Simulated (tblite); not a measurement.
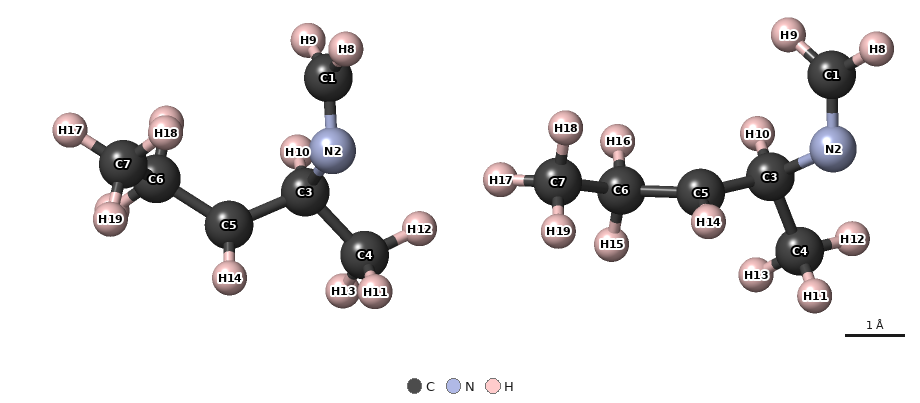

Two geometries of C₆H₁₂N (multiplicity 2), drawn at one scale. One is the start of a relaxation, the other its converged end. A ball-and-stick model, seen at a tilt.

The calculation used GFN2-xTB geometry optimisation, gas phase (tblite 0.8.0). 

**Which one is relaxed?**

The left one is the relaxed one. The largest move after the best rigid fit is that of H14, 1.43 Å. Largest moves by element: H 1.43 Å, C 0.86 Å, N 0.71 Å. Among the contacts that change: C1–N2 1.289 → 1.253 Å, C1–H8 1.104 → 1.081 Å, C5–C6 1.499 → 1.478 Å, C3–C4 1.540 → 1.526 Å. Among the angles between lasting bonds that change: C1–N2–C3 114.3° → 120.4°, N2–C3–C5 108.8° → 104.2°, C3–C5–C6 119.4° → 122.3°. The energy falls by 0.230 eV in 153 geometry steps. Cost: 0.75 s on 1 thread of Arm Neoverse V2, with other jobs on the host.
